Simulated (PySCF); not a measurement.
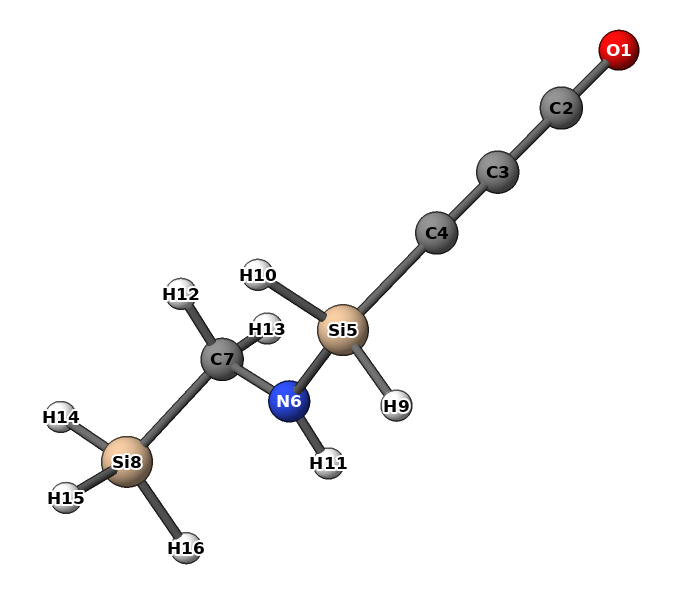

The questions are on Mulliken spin populations. State: neutral, doublet. The computed structure is the end point of a GFN2-xTB optimisation. No frequency run is at hand to confirm it as a minimum. Level of theory: UKS B3LYP, pcH-1 on C H N O Si, non-relativistic (PySCF 2.14.0).

Give the Mulliken spin populations atom by atom.

```
atom  value (e)
  O1       0.17
  C2       0.32
  C3      −0.10
  C4       0.56
 Si5       0.02
  N6       0.03
  C7       0.00
 Si8       0.00
  H9       0.01
 H10       0.00
 H11       0.00
 H12       0.00
 H13       0.00
 H14       0.00
 H15       0.00
 H16       0.00
```

The run warned: orbitally degenerate or nearly so: second-order g, spin-orbit hyperfine and D do not apply.

Mulliken values depend strongly on the basis set. The geometry is semi-empirical. Around Si such bond lengths and angles can be off by a tenth of an ångström or more and by several degrees, and values that hang on the shape move with them.

Cost: the PySCF run behind this (16 atoms in its input) took 2.3 min of wall time on one thread of Arm Neoverse V1, with a peak memory of 1 GiB. The host was shared with other jobs, which can slow a run.
